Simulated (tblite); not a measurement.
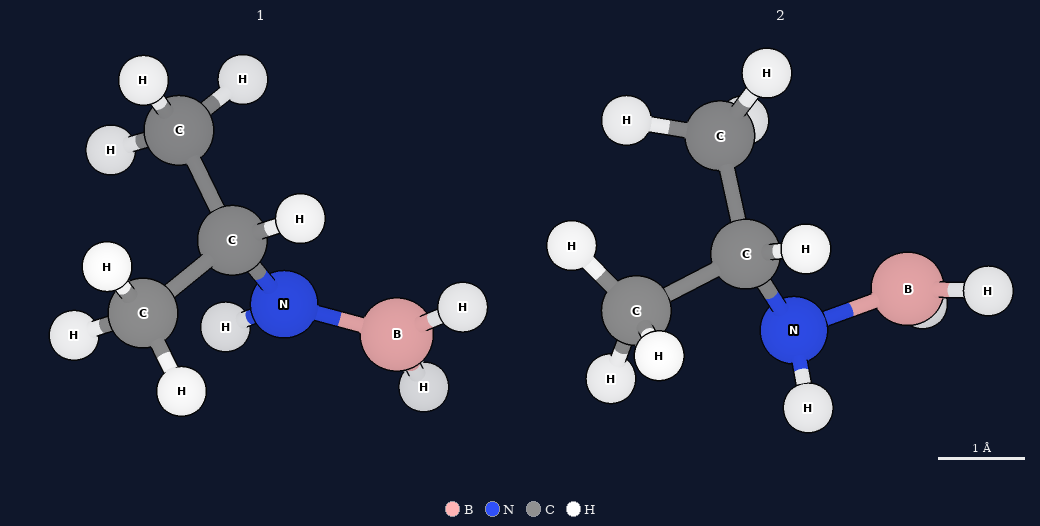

Two geometries of C3H10BN, drawn at one scale. One is the start of a relaxation, the other its converged end. The picture is a ball-and-stick view, seen from a free direction.

Level of theory: GFN2-xTB geometry optimisation, gas phase (tblite 0.8.0). 

Q: Which of the two is the end point?

A: Structure 1 is the relaxed one. An H atom moves most after the best rigid fit: 1.79 Å. Largest moves by element: H 1.79 Å, B 0.60 Å, C 0.36 Å, N 0.36 Å. Among the contacts that change: B–N 1.522 → 1.376 Å, H–N 1.050 → 1.011 Å, C–H 1.115 → 1.089 Å, B–H 1.198 → 1.172 Å. Bond angles that change, for instance: B–N–C 113.0° → 128.0°, B–N–H 107.8° → 120.7°, C–C–H 115.8° → 110.2°. Among other motions, groups turn about C–C by about 60°, C–C by about 45°. The energy falls by 192.2 kJ/mol in 135 geometry steps. The run took 0.59 s on 1 thread of Arm Neoverse V1 (shared host).
